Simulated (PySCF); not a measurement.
**Geometry relaxation of BSi$_{2}$H$_{7}$O**

- system: BSi$_{2}$H$_{7}$O, SMILES OB([SiH3])[SiH3]
- method: PBE0-D3(BJ)/def2-SVPD geometry optimisation, gas phase (PySCF 2.14.0)

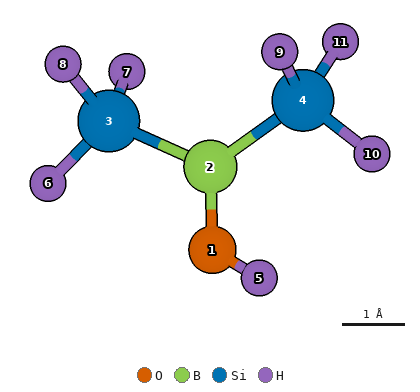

**Figure 1.** The structure as given in the input (ball-and-stick view, seen at a tilt; atoms are numbered from 1 in the order of the input). Bond lengths as drawn: B–O 1.34 Å, B–Si 1.98 to 1.99 Å, H–O 0.96 Å and H–Si 1.47 to 1.48 Å.

Summary

- outcome: converged
- total energy: −682.672012 hartree
- dipole moment: 1.67 D
- point group: C1
- hardware: 1 CPU thread, shared host
- wall time: 48 s
- peak memory: 0.62 GiB

Input file
```
{"job": {"xc": "PBE0", "basis": "def2-SVPD", "d3": "d3bj", "grid": 2, "kind": "geom"}, "charge": 0, "multiplicity": 1}
O     -0.102022    -1.843965    -0.191974
B     -0.006679    -0.513247    -0.049205
Si     1.824984     0.105529     0.399018
Si    -1.600053     0.654746    -0.281754
H     -0.950155    -2.243029    -0.406806
H      2.838239    -0.956115     0.450526
H      1.891580     0.776763     1.708723
H      2.343822     1.099497    -0.556538
H     -1.513724     1.552952    -1.441463
H     -2.828417    -0.139884    -0.506758
H     -1.897575     1.506753     0.876232
```

The first line tells a small driver script what to run in PySCF; the rest is the geometry in Å.

Command:
```bash
OMP_NUM_THREADS=1 python <driver script> task.json out
```

Log
```
step   0  E = -682.66698485  max force = 0.015650
step   1  E = -682.67187410  max force = 0.002109
step   2  E = -682.67195860  max force = 0.000870
step   3  E = -682.67199310  max force = 0.000525
step   4  E = -682.67200459  max force = 0.000482
step   5  E = -682.67201203  max force = 0.000255
optimisation converged
```

Trajectory as extended XYZ (Å, eV, eV/Å), 6 frames, from step=0 to step=5
```
11
Properties=species:S:1:pos:R:3:forces:R:3 step=0 energy=-18576.31485
O    -0.1020   -1.8440   -0.1920    0.1265  -0.8047  -0.0514
B    -0.0067   -0.5132   -0.0492   -0.0626  -0.1784  -0.0366
Si    1.8250    0.1055    0.3990    0.5745   0.3008   0.1391
Si   -1.6000    0.6548   -0.2818   -0.5494   0.1603  -0.0899
H    -0.9502   -2.2430   -0.4068   -0.1698   0.1955  -0.0109
H     2.8382   -0.9561    0.4505    0.2402  -0.5243  -0.0255
H     1.8916    0.7768    1.7087   -0.1497   0.2394   0.4678
H     2.3438    1.0995   -0.5565    0.0270   0.3652  -0.4019
H    -1.5137    1.5530   -1.4415    0.2135   0.3135  -0.4332
H    -2.8284   -0.1399   -0.5068   -0.2969  -0.3683  -0.0563
H    -1.8976    1.5068    0.8762    0.0465   0.3013   0.4988
11
Properties=species:S:1:pos:R:3:forces:R:3 step=1 energy=-18576.44789
O    -0.1244   -1.8887   -0.1892    0.0173   0.0584   0.0105
B     0.0082   -0.5462   -0.0450    0.0087  -0.0363   0.0009
Si    1.8752    0.1445    0.4096   -0.1084  -0.0046  -0.0223
Si   -1.6203    0.6701   -0.2794    0.0889  -0.0254   0.0082
H    -1.0170   -2.1868   -0.3944   -0.0151  -0.0143  -0.0035
H     2.8853   -0.9584    0.4525    0.0285   0.0480   0.0119
H     1.8400    0.8320    1.7435    0.0250  -0.0209  -0.0394
H     2.3038    1.1676   -0.6010    0.0070  -0.0308   0.0366
H    -1.4358    1.5769   -1.4584   -0.0310  -0.0156   0.0287
H    -2.8487   -0.1677   -0.5088    0.0008   0.0559   0.0003
H    -1.8400    1.5256    0.9301   -0.0217  -0.0144  -0.0320
11
Properties=species:S:1:pos:R:3:forces:R:3 step=2 energy=-18576.45019
O    -0.1289   -1.8965   -0.1898    0.0141   0.0227   0.0083
B     0.0086   -0.5553   -0.0451   -0.0210  -0.0353  -0.0064
Si    1.8696    0.1430    0.4081   -0.0444  -0.0206  -0.0130
Si   -1.6128    0.6673   -0.2783    0.0448  -0.0025   0.0063
H    -1.0224   -2.1931   -0.3945    0.0044  -0.0016   0.0006
H     2.8967   -0.9425    0.4559    0.0219   0.0158   0.0060
H     1.8347    0.8329    1.7378    0.0043   0.0000   0.0035
H     2.2941    1.1667   -0.5999    0.0033   0.0012  -0.0025
H    -1.4290    1.5765   -1.4530   -0.0069   0.0043  -0.0018
H    -2.8504   -0.1526   -0.5107   -0.0116   0.0141  -0.0027
H    -1.8339    1.5223    0.9292   -0.0089   0.0020   0.0017
11
Properties=species:S:1:pos:R:3:forces:R:3 step=3 energy=-18576.45113
O    -0.1304   -1.9067   -0.1889    0.0050  -0.0008   0.0050
B     0.0072   -0.5663   -0.0452   -0.0214  -0.0270  -0.0073
Si    1.8629    0.1402    0.4059    0.0156   0.0017   0.0009
Si   -1.6056    0.6665   -0.2772   -0.0051   0.0144  -0.0004
H    -1.0235   -2.2047   -0.3936    0.0031   0.0009   0.0003
H     2.9098   -0.9263    0.4591    0.0019  -0.0017  -0.0003
H     1.8241    0.8342    1.7331   -0.0066   0.0047   0.0108
H     2.2789    1.1664   -0.6028   -0.0032   0.0079  -0.0109
H    -1.4175    1.5796   -1.4479    0.0093   0.0038  -0.0051
H    -2.8544   -0.1346   -0.5142   -0.0043  -0.0045  -0.0018
H    -1.8251    1.5206    0.9312    0.0057   0.0006   0.0088
11
Properties=species:S:1:pos:R:3:forces:R:3 step=4 energy=-18576.45144
O    -0.1331   -1.9150   -0.1882    0.0097  -0.0055   0.0052
B     0.0060   -0.5750   -0.0454   -0.0204  -0.0156  -0.0067
Si    1.8587    0.1402    0.4046    0.0248   0.0069   0.0038
Si   -1.6006    0.6658   -0.2765   -0.0177   0.0163  -0.0029
H    -1.0263   -2.2126   -0.3928    0.0027   0.0030   0.0007
H     2.9166   -0.9154    0.4606   -0.0033  -0.0050  -0.0017
H     1.8143    0.8371    1.7305   -0.0075   0.0018   0.0039
H     2.2662    1.1682   -0.6065   -0.0059   0.0031  -0.0056
H    -1.4043    1.5815   -1.4441    0.0097   0.0013  -0.0019
H    -2.8562   -0.1237   -0.5172    0.0009  -0.0051  -0.0010
H    -1.8149    1.5180    0.9345    0.0072  -0.0012   0.0061
11
Properties=species:S:1:pos:R:3:forces:R:3 step=5 energy=-18576.45164
O    -0.1333   -1.9232   -0.1859    0.0019  -0.0061   0.0032
B     0.0039   -0.5831   -0.0455   -0.0036  -0.0006  -0.0023
Si    1.8544    0.1404    0.4028    0.0131   0.0111   0.0022
Si   -1.5969    0.6661   -0.2761   -0.0127   0.0033  -0.0033
H    -1.0259   -2.2223   -0.3903   -0.0009   0.0005  -0.0001
H     2.9209   -0.9064    0.4611   -0.0056  -0.0046  -0.0018
H     1.8029    0.8402    1.7274   -0.0020   0.0000  -0.0008
H     2.2519    1.1697   -0.6113   -0.0017   0.0000   0.0003
H    -1.3888    1.5849   -1.4394    0.0051  -0.0006   0.0013
H    -2.8586   -0.1122   -0.5219    0.0023  -0.0006  -0.0005
H    -1.8041    1.5148    0.9388    0.0042  -0.0024   0.0018
```

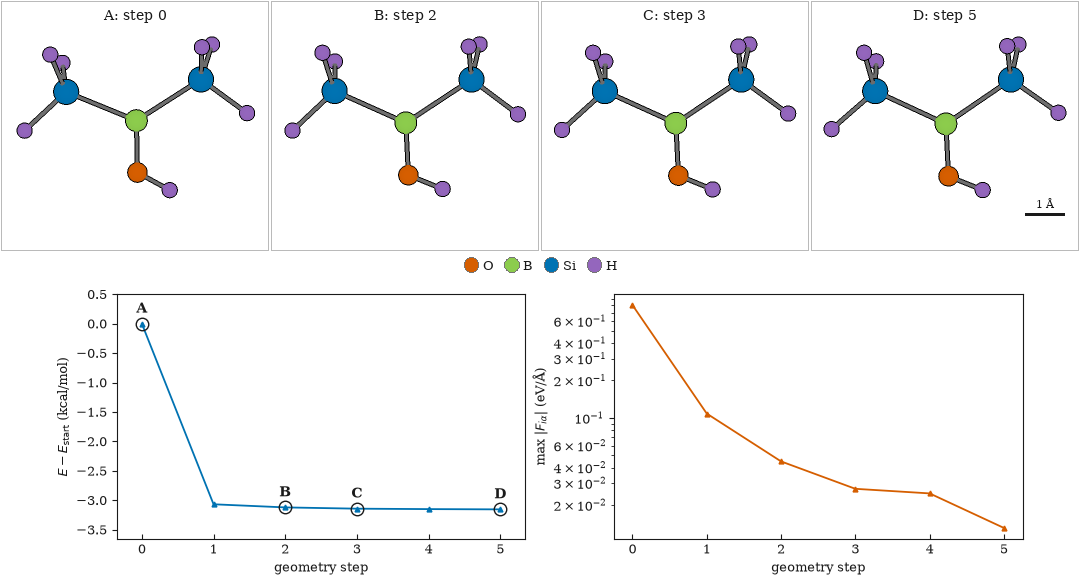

**Figure 2.** Frames of the relaxation (ball-and-stick view, seen at a tilt) above the curves, on which the letters mark them (steps are counted from 0).

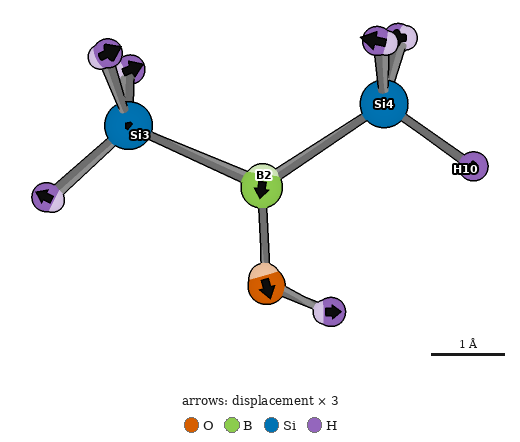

**Figure 3.** Start (faint) and end (solid) with the displacements as black arrows, magnified 3 times (ball-and-stick view, seen at a tilt). The two geometries are laid on each other by the best rigid fit. The largest moves after the best rigid fit, 0.13 Å, are those of H8 and H9. By element the largest moves are H 0.13 Å, O 0.10 Å, B 0.09 Å, Si 0.03 Å. Among the contacts that change: B2–Si4 1.989 → 2.044 Å, B2–Si3 1.985 → 2.037 Å, Si3–H6 1.468 → 1.496 Å, Si4–H10 1.480 → 1.503 Å. Among the angles that change: B2–O1–H5 119.9° → 115.0°, Si3–B2–Si4 125.6° → 121.3°, O1–B2–Si3 113.5° → 117.8°. Over 5 geometry steps the energy falls by 3.15 kcal/mol. Largest force component: 0.8 eV/Å at the start, 0.013 eV/Å at the end. (Atoms are counted from 1 in the order of the input.)

Hardware: one thread of Arm Neoverse V2. The machine was shared with other jobs.
